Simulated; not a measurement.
**Single-point calculation, with input and output: CH₄ClFOSn (charge −1)**

The run: single-point calculation of CH₄ClFOSn, charge −1, multiplicity 3. Method and program: UKS B3LYP-d4/STO-3G.

The geometry comes from this level: PBE0-D4/def2-TZVP.

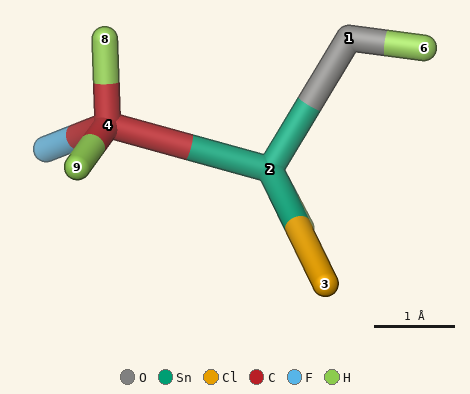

The input geometry (stick view, seen on its broad side; atoms are numbered from 1 in the order of the input). Sticks mark near contacts. Bond lengths as drawn: Cl–Sn 2.34 Å, C–F 1.38 Å, C–H 1.09 Å, C–Sn 2.16 Å, H–O 0.96 Å, H–Sn 1.70 Å and O–Sn 1.96 Å.

Outcome:

| quantity | value |
| --- | --- |
| outcome | refused by the program |
| hardware | 4 threads of Arm Neoverse V2, 23 GiB of memory available, shared host |

This input holds a deliberate fault: the charge and multiplicity don't fit the number of electrons. The program refused the input: “a molecule whose nuclei and cores have a total charge of 94 cannot have a net charge of -1 together with 2 unpaired electrons”

Input:
```yaml
crystal:
  periodic: [false, false, false]
  atoms:
    - {symbol: O, position_ang: [0.693813, 1.880232, -0.371536]}
    - {symbol: Sn, position_ang: [0.763027, -0.039866, -0.006834]}
    - {symbol: Cl, position_ang: [1.508749, -0.247735, 2.196838]}
    - {symbol: C, position_ang: [-1.296633, -0.664560, -0.118413]}
    - {symbol: F, position_ang: [-1.441192, -1.665968, -1.057775]}
    - {symbol: H, position_ang: [1.483485, 2.359437, -0.109170]}
    - {symbol: H, position_ang: [1.905634, -0.825233, -0.994139]}
    - {symbol: H, position_ang: [-1.905774, 0.193795, -0.411167]}
    - {symbol: H, position_ang: [-1.622806, -1.036202, 0.854998]}
basis:
  gaussian: {orbitals: STO-3G, point_charges: [{charge: -1.00, position_ang: [4.814, -0.033, -0.459]}]}
total_charge: -1
magnetization: {spin_polarized: true, initial_magnetization: 2}
hamiltonian: {xc: {name: B3LYP}, dispersion: d4}
scf: {lower_state_search: light}
```

Launched with:
```bash
dft run in.yaml --threads 4 --pin off --events-out ev --progress --plain --max-ram 10444MiB
```

What the program printed:
```
Error: a molecule whose nuclei and cores have a total charge of 94 cannot have a net charge of -1 together with 2 unpaired electrons
```

The run behind this (9 atoms in its input) lasted 0.05 s of wall time on 4 threads of Arm Neoverse V2. The machine was shared, so the time is rough. The program was a development build.
